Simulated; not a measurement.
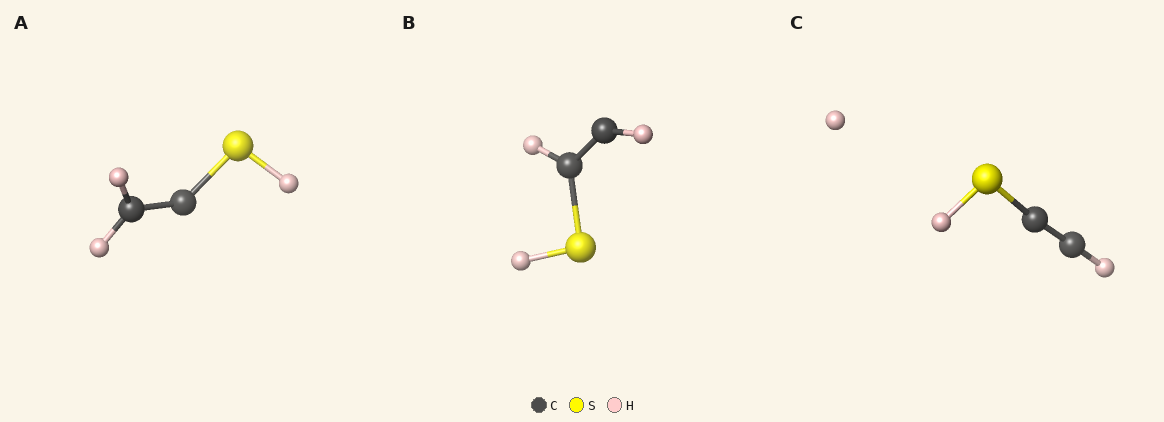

3 stationary structures of one formula. The species is neutral and a spin doublet. Geometries: PBE0-D4/def2-TZVP. Electronic energies: B3LYP-D4/def2-TZVPP, without zero-point energy. No frequency run is at hand to confirm each as a minimum.

**Rank them by energy, lowest first.**

A is lowest (C1); B lies 35.7 kJ/mol above it (C1), C lies 217.3 kJ/mol above it (C1).

Timing: 3 timed runs behind this (B3LYP-D4/def2-TZVPP; inputs of 6 atoms) needed 2.3 to 2.6 s of wall time each, on 2 threads of Arm Neoverse V2. The hosts were shared, so the times are rough. The program was a development build.
